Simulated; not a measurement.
# Y2C3: from a guess to a relaxed structure, part 2 of 3

Aim: relax a trial structure of Y2C3 and see where it ends.

DFT PBE, scalar-relativistic, plane waves, PAW.

### 4 Coarse relaxation

Contents of input.yaml:

```yaml
crystal:
  lattice:
    - [-2.5946959, 2.5946959, 3.60008281]
    - [2.5946959, -2.5946959, 3.60008281]
    - [2.5946959, 2.5946959, -3.60008281]
  atoms:
    - { symbol: "Y", position: [0.70597266, 0.70597266, 0.0] }
    - { symbol: "Y", position: [0.29402734, 0.29402734, 0.0] }
    - { symbol: C, position: [0.75, 0.25, 0.5] }
    - { symbol: C, position: [0.25, 0.75, 0.5] }
    - { symbol: C, position: [0.0, 0.0, 0.0] }
basis:
  ecutwfc: 420
kpoints:
  mp_grid: { grid: [6, 6, 6] }
hamiltonian:
  xc: pbe
scf:
  occupations: { method: gaussian, width: 0.1 }
  lower_state_search: "off"
output:
  forces: true
  stress: true
  eigenvalues: true
relax:
  adjacent_minimum: "off"
  f_tol: 0.04
  max_steps: 70
  cell: { stress_tol: 0.4 }
```

Launch:

```console
$ dft run input.yaml --threads 1 --pin off --max-ram 2560MiB --backend cpu --events-out ev --progress --plain --runs-dir out
```

Standard output:

```text
Warning: RAYON_NUM_THREADS=1 ignored (pool sized by the plan → 1); use --threads N
Engine: dft, aarch64-unknown-linux-gnu
Pseudopotentials: kind: paw
Pseudopotential: Y, paw, valence charge 11, recommended cutoff 420 eV (normal), Y.paw
Pseudopotential: C, paw, valence charge 4, recommended cutoff 420 eV (normal), C.paw
Functional definition: PBE
  parameter kappa = 0.804
  parameter beta = 0.06672455060314922
  exchange = pbe_x(kappa = kappa, mu = beta*pi^2/3)
  correlation = pbe_c(beta = beta)
Crystal: 5 atoms, lattice volume = 96.949 Å³
Basis set: ecut = 420 eV, 1893 PW (Γ), exchange–correlation on 72×72×72 points (8 copies of the dense FFT grid, shifted against one another)
Bands: 22, of which v1, the nominal top of the filled ones, is band 17 counted from 1 (16 counted from 0)
Symmetry: 16 space group operations
Space group: I4/mmm (ITA 139), of the structure as read, at distance tolerance 4.6e-5 Å
k-points: 30 of 216
Non-local potential: Y, projectors of the file, l = 0: 3, l = 1: 2, l = 2: 2, l = 3: 1
Non-local potential: C, projectors of the file, l = 0: 2, l = 1: 2, l = 2: 1
PAW form: soft (Blöchl's): semilocal exchange-correlation on the pseudo side does not see the compensation charge
PAW one-centre angular grid: Y, 590 points (default); XC on 64 Gauss nodes
PAW one-centre angular grid: C, 110 points (default); XC on 64 Gauss nodes
Initial density: superposition of atomic densities (neutral atoms: chi_scale 0, normalization atom), corrected by the library's trained network
Initial wavefunctions: pseudopotential atomic-orbital guess
Functional: x = pbe(κ = 0.804, μ = 0.2195149727645171), c = pbe(β = 0.06672455060314922)
SCF iter   1: F=—  HF=-8440.876266 eV  |F-HF|=—  |Δ(HF+E_count)|=         —  Δρ=7.42e-3  dr2=5.10e-2  ethr=1.77e-3  ⟨swp⟩=4.2  Hψ=2915  notcnv=0
preconditioner: auto → Kerker (q_TF=auto, 2.291 Å⁻¹)  [metal: Δε(μ)=0.027 eV  Ē_g=5.273 eV  σ=0.100 eV  W_gap=0.15  n_scr=14 (ndim 8)  ℏωp=16.0 eV  f_vac=0.000  D(μ)=4.28/eV (n_scr^D=26)]
SCF iter   2: F=—  HF=-8440.870785 eV  |F-HF|=—  |Δ(HF+E_count)|=   5.48e-3  Δρ=3.90e-3  dr2=1.58e-2  ethr=1.50e-4  ⟨swp⟩=1.0  Hψ=900  notcnv=0
SCF iter   3: F=—  HF=-8440.868904 eV  |F-HF|=—  |Δ(HF+E_count)|=   1.88e-3  Δρ=6.75e-4  dr2=6.59e-4  ethr=4.66e-5  ⟨swp⟩=1.8  Hψ=805  notcnv=0
SCF iter   4: F=—  HF=-8440.869060 eV  |F-HF|=—  |Δ(HF+E_count)|=   1.56e-4  Δρ=2.26e-4  dr2=7.04e-5  ethr=1.94e-6  ⟨swp⟩=2.4  Hψ=863  notcnv=0
SCF iter   5: F=—  HF=-8440.869080 eV  |F-HF|=—  |Δ(HF+E_count)|=   1.94e-5  Δρ=6.28e-5  dr2=5.15e-6  ethr=2.07e-7  ⟨swp⟩=2.0  Hψ=911  notcnv=0
SCF iter   6: F=—  HF=-8440.869082 eV  |F-HF|=—  |Δ(HF+E_count)|=   2.30e-6  Δρ=1.65e-5  dr2=2.37e-7  ethr=1.51e-8  ⟨swp⟩=2.0  Hψ=969  notcnv=0
SCF iter   7: F=-8440.869082 eV  HF=-8440.869082 eV  |F-HF|=1.02e-8  |Δ(HF+E_count)|=   2.38e-7  Δρ=3.57e-6  dr2=1.55e-8  ethr=2.94e-10  ⟨swp⟩=5.7  Hψ=2478  notcnv=0
SCF 1 converged in 7 iterations: F = -8440.869082 eV  dr2 = 1.55e-8
relax step   1: F+E_penalty+E_count = -8440.86908219 eV  Δ(F+E_penalty+E_count) = +0.000e0 eV  max|allowed force component| = 3.478e-1 eV/Å  Δτ_max = 0.0000 Å  P = -3.112 GPa  Ω = 96.949 Å³  (7 SCF iters, dr2 threshold 1.00e-7 eV, accepted)
Crystal: 5 atoms, lattice volume = 93.402 Å³
Basis set: ecut = 420 eV, 1841 PW (Γ), exchange–correlation on 72×72×72 points (8 copies of the dense FFT grid, shifted against one another)
Initial density: handed on by an earlier stage of this run
Initial wavefunctions: those handed on with the density
SCF iter   1: F=—  HF=-8442.098331 eV  |F-HF|=—  |Δ(HF+E_count)|=         —  Δρ=2.59e-2  dr2=1.43e0  ethr=3.10e-3  ⟨swp⟩=7.1  Hψ=3411  notcnv=0
preconditioner: auto → Kerker (q_TF=auto, 2.305 Å⁻¹)  [metal: Δε(μ)=0.031 eV  Ē_g=5.518 eV  σ=0.100 eV  W_gap=0.17  n_scr=14 (ndim 8)  ℏωp=16.3 eV  f_vac=0.000  D(μ)=3.75/eV (n_scr^D=26)]
SCF iter   2: F=—  HF=-8441.998575 eV  |F-HF|=—  |Δ(HF+E_count)|=   9.98e-2  Δρ=1.28e-2  dr2=3.42e-1  ethr=3.10e-3  ⟨swp⟩=1.0  Hψ=900  notcnv=0
SCF iter   3: F=—  HF=-8441.960333 eV  |F-HF|=—  |Δ(HF+E_count)|=   3.82e-2  Δρ=2.86e-3  dr2=1.34e-2  ethr=1.01e-3  ⟨swp⟩=1.8  Hψ=701  notcnv=0
SCF iter   4: F=—  HF=-8441.958708 eV  |F-HF|=—  |Δ(HF+E_count)|=   1.63e-3  Δρ=8.95e-4  dr2=9.45e-4  ethr=3.95e-5  ⟨swp⟩=1.1  Hψ=696  notcnv=0  defer=1
SCF iter   5: F=—  HF=-8441.958694 eV  |F-HF|=—  |Δ(HF+E_count)|=   1.35e-5  Δρ=3.46e-4  dr2=1.24e-4  ethr=2.78e-6  ⟨swp⟩=2.2  Hψ=1068  notcnv=0  defer=1
SCF iter   6: F=—  HF=-8441.958705 eV  |F-HF|=—  |Δ(HF+E_count)|=   1.08e-5  Δρ=1.37e-4  dr2=2.04e-5  ethr=3.64e-7  ⟨swp⟩=2.3  Hψ=818  notcnv=0  defer=10
SCF iter   7: F=—  HF=-8441.958706 eV  |F-HF|=—  |Δ(HF+E_count)|=   4.45e-7  Δρ=3.69e-5  dr2=1.55e-6  ethr=6.00e-8  ⟨swp⟩=2.2  Hψ=744  notcnv=0  defer=10
SCF iter   8: F=-8441.958706 eV  HF=-8441.958706 eV  |F-HF|=3.24e-8  |Δ(HF+E_count)|=   7.31e-8  Δρ=8.35e-6  dr2=9.69e-8  ethr=1.47e-9  ⟨swp⟩=7.1  Hψ=2743  notcnv=0
SCF 2 converged in 8 iterations: F = -8441.958706 eV  dr2 = 9.69e-8
relax step   2: F+E_penalty+E_count = -8441.95870575 eV  Δ(F+E_penalty+E_count) = -1.090e0 eV  max|allowed force component| = 9.743e-1 eV/Å  Δτ_max = 0.0371 Å  P = -0.709 GPa  Ω = 93.402 Å³  energy of the carried Pulay correction = +3.210e-3 eV  (8 SCF iters, dr2 threshold 5.00e-7 eV, accepted)
Crystal: 5 atoms, lattice volume = 86.855 Å³
Basis set: ecut = 420 eV, 1677 PW (Γ), exchange–correlation on 72×72×72 points (8 copies of the dense FFT grid, shifted against one another)
SCF iter   1: F=—  HF=-8442.768834 eV  |F-HF|=—  |Δ(HF+E_count)|=         —  Δρ=4.48e-2  dr2=3.96e0  ethr=3.10e-3  ⟨swp⟩=7.1  Hψ=3357  notcnv=0
preconditioner: auto → none  [insulator: Δε(μ)=0.108 eV  Ē_g=12.606 eV  σ=0.100 eV  W_gap=0.54  n_scr=14 (ndim 8)  ℏωp=21.8 eV  f_vac=0.000  D(μ)=2.46/eV (n_scr^D=14)  ε∞_Penn≈4.0]
SCF iter   2: F=—  HF=-8442.432201 eV  |F-HF|=—  |Δ(HF+E_count)|=   3.37e-1  Δρ=1.36e-2  dr2=2.59e-1  ethr=3.10e-3  ⟨swp⟩=2.0  Hψ=961  notcnv=0  defer=1
SCF iter   3: F=—  HF=-8442.407748 eV  |F-HF|=—  |Δ(HF+E_count)|=   2.45e-2  Δρ=5.49e-3  dr2=3.83e-2  ethr=7.61e-4  ⟨swp⟩=2.0  Hψ=729  notcnv=0  defer=14
SCF iter   4: F=—  HF=-8442.406787 eV  |F-HF|=—  |Δ(HF+E_count)|=   9.61e-4  Δρ=1.92e-3  dr2=4.00e-3  ethr=1.13e-4  ⟨swp⟩=2.2  Hψ=749  notcnv=0  defer=14
SCF iter   5: F=—  HF=-8442.406626 eV  |F-HF|=—  |Δ(HF+E_count)|=   1.61e-4  Δρ=4.76e-4  dr2=1.37e-4  ethr=1.18e-5  ⟨swp⟩=2.0  Hψ=927  notcnv=0  defer=14
SCF iter   6: F=—  HF=-8442.406729 eV  |F-HF|=—  |Δ(HF+E_count)|=   1.03e-4  Δρ=1.08e-4  dr2=6.87e-6  ethr=4.02e-7  ⟨swp⟩=2.0  Hψ=932  notcnv=0  defer=16
SCF iter   7: F=-8442.406737 eV  HF=-8442.406737 eV  |F-HF|=2.21e-7  |Δ(HF+E_count)|=   7.80e-6  Δρ=2.90e-5  dr2=3.67e-7  ethr=1.47e-9  ⟨swp⟩=8.3  Hψ=3161  notcnv=0
SCF 3 converged in 7 iterations: F = -8442.406737 eV  dr2 = 3.67e-7
relax step   3: F+E_penalty+E_count = -8442.40673739 eV  Δ(F+E_penalty+E_count) = -4.480e-1 eV  max|allowed force component| = 5.948e-1 eV/Å  Δτ_max = 0.0351 Å  P = +4.252 GPa  Ω = 86.855 Å³  energy of the carried Pulay correction = +9.459e-3 eV  (7 SCF iters, dr2 threshold 5.00e-7 eV, accepted)
[... 11 lines left out ...]
relax step   4: F+E_penalty+E_count = -8442.47758496 eV  Δ(F+E_penalty+E_count) = -7.085e-2 eV  max|allowed force component| = 7.611e-2 eV/Å  Δτ_max = 0.0023 Å  P = +0.476 GPa  Ω = 90.768 Å³  energy of the carried Pulay correction = +5.671e-3 eV  (6 SCF iters, dr2 threshold 5.00e-7 eV, accepted)
[... 10 lines left out ...]
relax step   5: F+E_penalty+E_count = -8442.48406651 eV  Δ(F+E_penalty+E_count) = -6.482e-3 eV  max|allowed force component| = 5.909e-2 eV/Å  Δτ_max = 0.0062 Å  P = +0.160 GPa  Ω = 91.679 Å³  energy of the carried Pulay correction = +4.812e-3 eV  (6 SCF iters, dr2 threshold 5.00e-7 eV, accepted)
[... 11 lines left out ...]
relax step   6: F+E_penalty+E_count = -8442.48430183 eV  Δ(F+E_penalty+E_count) = -2.353e-4 eV  max|allowed force component| = 3.571e-3 eV/Å  Δτ_max = 0.0036 Å  P = -0.019 GPa  Ω = 91.720 Å³  energy of the carried Pulay correction = +4.774e-3 eV  (6 SCF iters, dr2 threshold 2.18e-7 eV, accepted)
[... 11 lines left out ...]
relax step   7: F+E_penalty+E_count = -8442.49605164 eV  Δ(F+E_penalty+E_count) = -1.175e-2 eV  max|allowed force component| = 4.952e-3 eV/Å  Δτ_max = 0.0000 Å  P = +0.073 GPa  Ω = 91.720 Å³  stress off target by 4.36e-1 GPa  SCF on the basis re-selected at this cell (its energy is not comparable with the rows above)  (6 SCF iters)
[... 13 lines left out ...]
relax step   8: F+E_penalty+E_count = -8442.49631393 eV  Δ(F+E_penalty+E_count) = -2.623e-4 eV  max|allowed force component| = 4.947e-5 eV/Å  Δτ_max = 0.0021 Å  P = +0.026 GPa  Ω = 91.959 Å³  energy of the carried Pulay correction = -2.146e-4 eV  (6 SCF iters, dr2 threshold 4.76e-7 eV, accepted)
iter 1 solved again at ethr=2.78e-7 eV; its pass at ethr=3.10e-3 eV (dr2=9.45e-5 eV) is discarded
SCF iter   1: F=—  HF=-8442.496526 eV  |F-HF|=—  |Δ(HF+E_count)|=         —  Δρ=1.04e-5  dr2=1.86e-8  ethr=2.78e-7  ⟨swp⟩=2.9  Hψ=4477  notcnv=0
eigensolver tolerance schedule: the retry pair's looser diagonalisation over-reported the residual by 5080.13 of it (diagonalisation noise at 0.84 of the residual, at the tolerance the schedule requests for it); recorded, not acted on — ethr = c·dr2/N_el stays at c = 1.0e-1
preconditioner: auto → Kerker (q_TF=auto, 2.311 Å⁻¹)  [metal: Δε(μ)=0.025 eV  Ē_g=12.414 eV  σ=0.100 eV  W_gap=0.14  n_scr=14 (ndim 8)  ℏωp=21.2 eV  f_vac=0.000  D(μ)=3.31/eV (n_scr^D=22)]
SCF iter   2: F=—  HF=-8442.496530 eV  |F-HF|=—  |Δ(HF+E_count)|=   4.26e-6  Δρ=5.45e-6  dr2=5.06e-9  ethr=5.47e-11  ⟨swp⟩=3.0  Hψ=1284  notcnv=0
iter 3 did not close the SCF: its close was put off for the readings that it lacked (scf_convergence_deferred on its scf_iter line)
SCF iter   3: F=-8442.496530 eV  HF=-8442.496530 eV  |F-HF|=3.97e-9  |Δ(HF+E_count)|=   9.70e-8  Δρ=1.38e-6  dr2=1.07e-9  ethr=1.49e-11  ⟨swp⟩=2.0  Hψ=913  notcnv=0
iter 4 did not close the SCF: its close was put off for the readings that it lacked (scf_convergence_deferred on its scf_iter line)
SCF iter   4: F=-8442.496530 eV  HF=-8442.496530 eV  |F-HF|=3.40e-10  |Δ(HF+E_count)|=   3.82e-9  Δρ=3.99e-7  dr2=1.72e-10  ethr=3.14e-12  ⟨swp⟩=2.0  Hψ=910  notcnv=0
iter 5 did not close the SCF: its close was put off for the readings that it lacked (scf_convergence_deferred on its scf_iter line)
SCF iter   5: F=-8442.496530 eV  HF=-8442.496530 eV  |F-HF|=1.82e-12  |Δ(HF+E_count)|=  3.78e-10  Δρ=6.59e-8  dr2=4.15e-12  ethr=1.00e-12  ⟨swp⟩=2.0  Hψ=868  notcnv=0
SCF iter   6: F=-8442.496530 eV  HF=-8442.496530 eV  |F-HF|=3.64e-12  |Δ(HF+E_count)|=    0.00e0  Δρ=1.17e-8  dr2=1.16e-13  ethr=1.00e-12  ⟨swp⟩=1.0  Hψ=1441  notcnv=0
SCF 9 converged in 6 iterations: F = -8442.496530 eV  dr2 = 1.16e-13
relax step   9: F+E_penalty+E_count = -8442.49653018 eV  Δ(F+E_penalty+E_count) = -2.162e-4 eV  max|allowed force component| = 1.213e-4 eV/Å  Δτ_max = 0.0000 Å  P = +0.029 GPa  Ω = 91.959 Å³  stress off target by 5.68e-2 GPa  SCF on the basis re-selected at this cell (its energy is not comparable with the rows above)  (6 SCF iters)
basis re-selected at this cell: Δ(F+E_penalty+E_count) = -2.162e-4 eV, ΔP = +0.003 GPa vs the last step (what re-selecting the basis moved, of the pressure what is left beyond the Pulay correction that the steps carried, after the strain that the cell walked since its last selection, with what the two solves' SCF thresholds leave and, on support functions, any second-order correction that the steps lacked; it is no measure of the basis error at this ecutwfc). This SCF's stress stands 5.68e-2 GPa from its target on what of the cell is left free (relax.cell.stress_tol is 4.00e-1 GPa) and its largest allowed force component is 1.21e-4 eV/Å (relax.f_tol is 4.00e-2 eV/Å): within both
SCF converged after 6 iterations
Free energy (F): -8442.496530 eV
Harris-Foulkes:  -8442.496530 eV  (|F-HF|=3.64e-12)
Internal energy: -8442.479961 eV  (E = F + TS)
E sigma→0 (E₀):  -8442.488246 eV
Entropy (-TS):   -0.016569 eV (-3.314 meV/atom)
Fermi energy:    7.216110 eV
--- Per-component energies (eV) ---
  E_band       = -230.457178
  E_kinetic    = 856.868186
  E_local      = -1628.849443  (includes V_loc(G=0)·N_el)
  E_nonlocal   = 184.095501
  E_hartree    = 524.864630
  E_xc         = -486.162156
  E_vxc        = -570.382260  (∫ρ·V_xc dr)
  E_paw        = -5944.858568  (= ΣΔE_a)
  E_vpaw       = -121.918442  (= ΣTr[D̂ρ^β])
  E_aug_tail   = 0.000016  (compensation charges beyond the density's cutoff)
  E_ewald      = -1948.438126
  E_smearing   = -0.016569  (= −TS)
  E_closure    = -0.000000  (closes the sum)
  Σ components = -8442.496530   (vs F -8442.496530, Δ=0.00e0)
--- Forces (eV/Å), atoms counted from 1 ---
  atom   1  Y      0.00000000    -0.00000000     0.00012126
  atom   2  Y      0.00000000    -0.00000000    -0.00012126
  atom   3  C      0.00000000     0.00000000    -0.00000000
  atom   4  C     -0.00000000     0.00000000     0.00000000
  atom   5  C      0.00000000     0.00000000     0.00000000
  max |Σ_I F_I| component: 4.34e-18 eV/Å
--- Stress (GPa, compression-positive) ---
        0.015621       0.000000      -0.000000
        0.000000       0.015621      -0.000000
       -0.000000      -0.000000       0.056815
  P = ⅓ Tr σ = 0.0294 GPa (0.294 kbar)
--- Band table (eV; the first three rows and the last of 30) ---
  k-point 0: bands = ["-33.4820", "-33.3704", "-13.8381", "-13.7451", "-13.7451", "-13.5902", "-13.3441", "-13.3441", "-2.4611", "-1.3398", "-0.4238", "5.8177", "6.2412", "6.2412", "6.9890", "7.1600", "7.1600", "8.7590", "8.8243", "8.8397", "8.8397", "9.5539"]
  k-point 1: bands = ["-33.4712", "-33.3808", "-13.8558", "-13.7871", "-13.6610", "-13.5431", "-13.4924", "-13.3245", "-2.1154", "-1.0649", "-0.4223", "5.3585", "5.9011", "6.2085", "6.3767", "6.9609", "7.6482", "7.9110", "8.1412", "8.6668", "9.6987", "10.1854"]
  k-point 2: bands = ["-33.4494", "-33.4015", "-13.8976", "-13.8690", "-13.7671", "-13.5832", "-13.3506", "-13.2849", "-1.3664", "-0.4556", "-0.3831", "4.6872", "5.1759", "5.4030", "6.2501", "6.4765", "6.6267", "7.2934", "7.9011", "9.2368", "9.8336", "10.5717"]
  k-point 29: bands = ["-33.4553", "-33.3969", "-13.9111", "-13.7804", "-13.7804", "-13.5424", "-13.3128", "-13.3128", "-1.7878", "-1.4789", "-0.9938", "6.0989", "6.0989", "6.4722", "6.7887", "7.9734", "8.3041", "8.3041", "8.9087", "8.9087", "9.1431", "9.7722"]
--- Relaxed structure (7 steps of the walk, 7 accepted, 2 SCFs on fresh bases) ---
  F+E_penalty+E_count = -8442.49653018 eV   max|allowed force component| = 1.213e-4 eV/Å   (the final SCF, on the basis selected at the relaxed cell)
  cell:  # Å, volume = 91.9588 Å³
    - [-2.378270839750781, 2.378270839750781, 4.064531391569042]
    - [2.378270839750781, -2.378270839750781, 4.064531391569042]
    - [2.378270839750781, 2.378270839750781, -4.064531391569042]
  atoms:
    - { symbol: Y, position: [0.7072244116441099, 0.7072244116441099, 1.2067397900642653e-34] }
    - { symbol: Y, position: [0.29277558835589035, 0.29277558835589035, -3.397619913034687e-34] }
    - { symbol: C, position: [0.75, 0.24999999999999994, 0.4999999999999999] }
    - { symbol: C, position: [0.24999999999999994, 0.75, 0.4999999999999999] }
    - { symbol: C, position: [-1.325105507485872e-19, -1.3251055074858827e-19, -1.1238517539038972e-33] }
```

Run time: 28 s. Hardware: 1 thread of Arm Neoverse V2, shared host; peak memory 0.38 GiB.

Step by step:

```
step  energy from step 1 (eV/cell)  largest force component (eV/Å)  pressure (GPa)  volume (Å³)
   1                        0.0000                          0.3478           -3.11        96.95
   2                       -1.0896                          0.9743           -0.71        93.40
   3                       -1.5377                          0.5948            4.25        86.86
   4                       -1.6085                          0.0761            0.48        90.77
   5                       -1.6150                          0.0591            0.16        91.68
   6                       -1.6152                          0.0036           -0.02        91.72
   7                       -1.6270                          0.0050            0.07        91.72
   8                       -1.6272                          0.0000            0.03        91.96
   9                       -1.6274                          0.0001            0.03        91.96
```

Step 1 is the start. Steps 7, 9 each repeat the geometry before them on a plane-wave basis chosen anew, so the energy can jump there without any move.

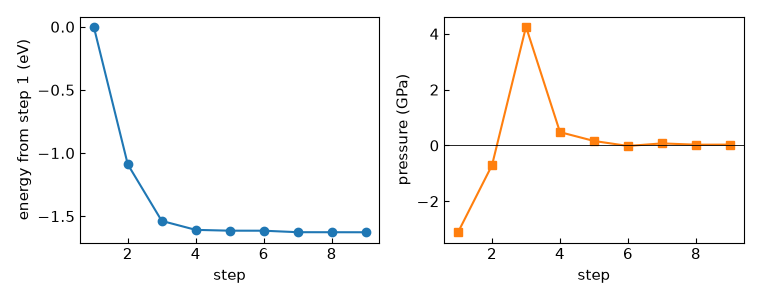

Energy and pressure along the relaxation.

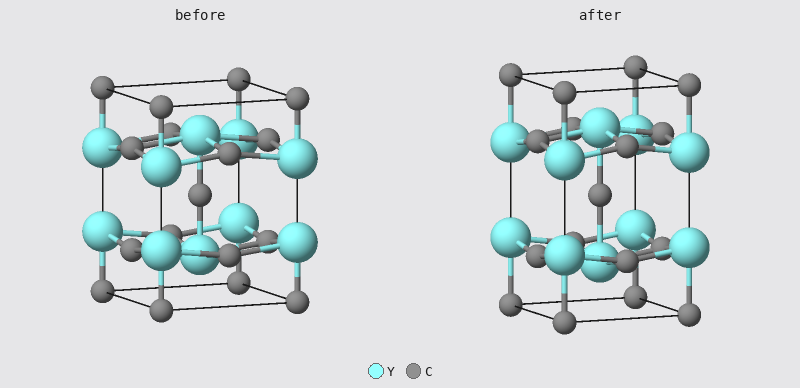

Before and after, at one scale.

Lengths and angles in the start's conventional setting:

|  | before | after | change |
| --- | --- | --- | --- |
| a (Å) | 5.189 | 4.757 | -8.3 % |
| b (Å) | 5.189 | 4.757 | -8.3 % |
| c (Å) | 7.200 | 8.129 | +12.9 % |
| volume (Å³/atom) | 19.39 | 18.39 | -5.1 % |
| shortest distance (Å) | 2.117 | 2.380 | +12.4 % |
| space group (0.01 Å) | I4/mmm | I4/mmm | same |

Forces and stress were held to the start's 16 operations: a distortion of lower symmetry was not tested.

### 5 Spin check on a coarse mesh

Contents of input.yaml:

```yaml
crystal:
  lattice:
    - [-2.3782708398, 2.3782708398, 4.0645313916]
    - [2.3782708398, -2.3782708398, 4.0645313916]
    - [2.3782708398, 2.3782708398, -4.0645313916]
  atoms:
    - { symbol: "Y", position: [0.7072244116, 0.7072244116, 0.0] }
    - { symbol: "Y", position: [0.2927755884, 0.2927755884, 0.0] }
    - { symbol: C, position: [0.75, 0.25, 0.5], spin: 1.0 }
    - { symbol: C, position: [0.25, 0.75, 0.5], spin: 1.0 }
    - { symbol: C, position: [0.0, 0.0, 0.0], spin: 1.0 }
basis:
  ecutwfc: 420
kpoints:
  mp_grid: { grid: [6, 6, 6] }
hamiltonian:
  xc: pbe
scf:
  occupations: { method: gaussian, width: 0.1 }
  lower_state_search: "off"
output:
  forces: true
  stress: true
  eigenvalues: true
  populations: true
magnetization:
  spin_polarized: true
```

Launch:

```console
$ dft run input.yaml --threads 1 --pin off --max-ram 2560MiB --backend cpu --events-out ev --progress --plain --runs-dir out
```

Standard output (excerpt; [...] marks lines left out):

```text
[...]
SCF converged after 19 iterations
Magnetization: -0.0000 μB (17.0000 up, 17.0000 down)
Absolute magnetization: 0.0000 μB (∫|ρ↑−ρ↓|, with the PAW one-centre terms)
Spin contamination: 0.0000 ħ² per cell (⟨S²⟩ above its minimum at these occupations)
[...]
        0.000000       0.015635       0.000000
        0.000000       0.000000       0.056787
  P = ⅓ Tr σ = 0.0294 GPa (0.294 kbar)
--- Band table (eV; the first three rows and the last of 60) ---
[... band rows left out ...]
[...]
--- Löwdin populations: 5 sites ---
  site symbol       q [e]    m [muB]
     0      Y     10.3926    -0.0000
     1      Y     10.3926    -0.0000
     2      C      4.4643    -0.0000
     3      C      4.4643    -0.0000
     4      C      4.2278     0.0000
  spilling = 0.001717 (of n_electrons = 34.000000)
```

Wall time 14 s (1 thread of Arm Neoverse V2, shared host); peak memory 0.41 GiB.

Per atom:

```csv
atom,Löwdin electrons
Y1,10.39
Y2,10.39
C3,4.46
C4,4.46
C5,4.23
```

The same cell is solved with trial moments on C. The largest site moment that stays is 0.00 μB and the cell's total 0.00 μB. The workflow keeps spin only above 0.25 μB on a site, so the next run goes without spin.

(Continued in part 3 of 3.)
